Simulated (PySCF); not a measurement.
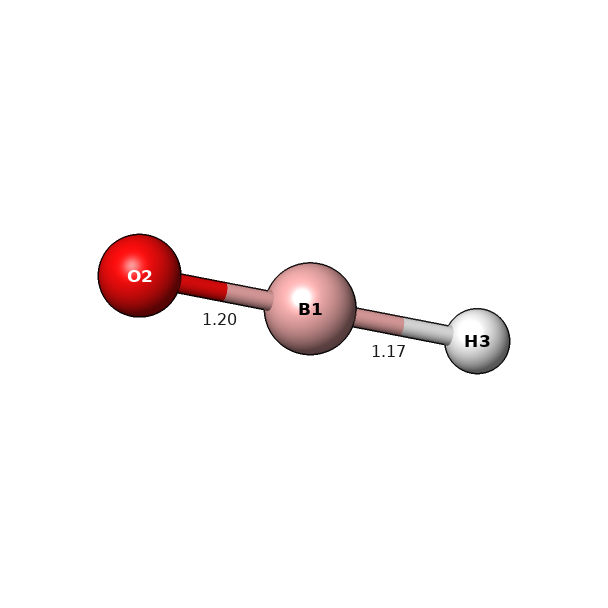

The numbers beside the sticks are distances in Å. Sticks don't show bond order. The geometry was computed by an optimisation with PBE0-D3(BJ)/def2-TZVP. No frequency run is at hand to confirm it as a minimum.

**Which of the marked bonds are single, double, triple or aromatic?**

B1–O2 double; B1–H3 single.

**Write the SMILES.**

B=O

The PBE0-D3(BJ)/def2-TZVP geometry optimisation behind this (3 atoms in its input) took 3 s of wall time on one thread of Arm Neoverse V2, with a peak memory of 0.29 GiB. The host was shared with other jobs.
